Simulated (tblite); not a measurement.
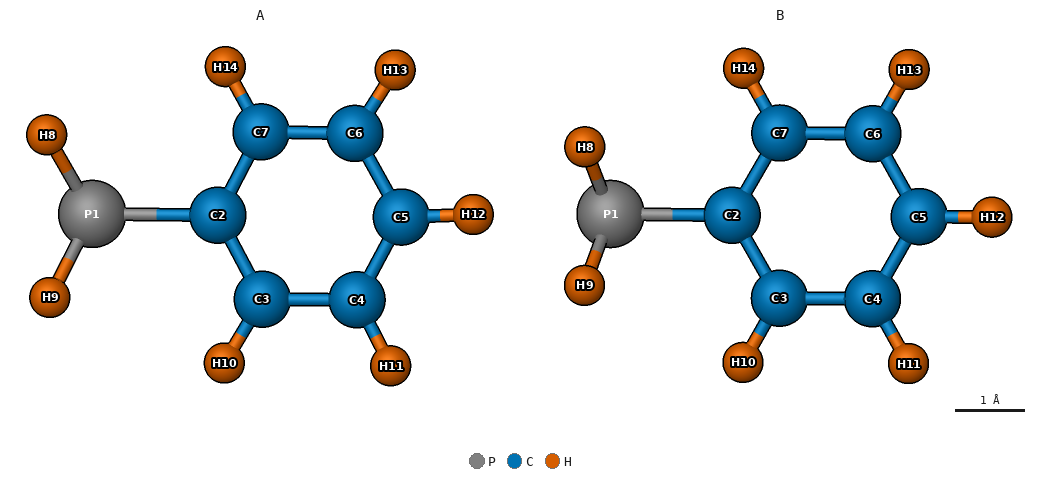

Two geometries of C$_{6}$H$_{7}$P, drawn at one scale. One is the start of a relaxation, the other its converged end. The picture is a ball-and-stick view, seen face on.

Method: tblite 0.8.0, GFN2-xTB geometry optimisation, gas phase. 

### Which of the two is the end point?

Structure B is the relaxed one. Over 39 geometry steps the energy falls by 70.5 kJ/mol. The largest move after the best rigid fit is that of H8, 0.34 Å. By element the largest moves are H 0.34 Å, P 0.17 Å, C 0.10 Å. Some distances before and after: P1–H8 1.466 → 1.393 Å, P1–C2 1.859 → 1.829 Å, C3–C4 1.404 → 1.383 Å, C2–C7 1.372 → 1.391 Å. Among the angles between lasting bonds that change: C2–P1–H8 111.6° → 95.5°, H8–P1–H9 107.2° → 92.5°, C2–P1–H9 109.2° → 95.6°.
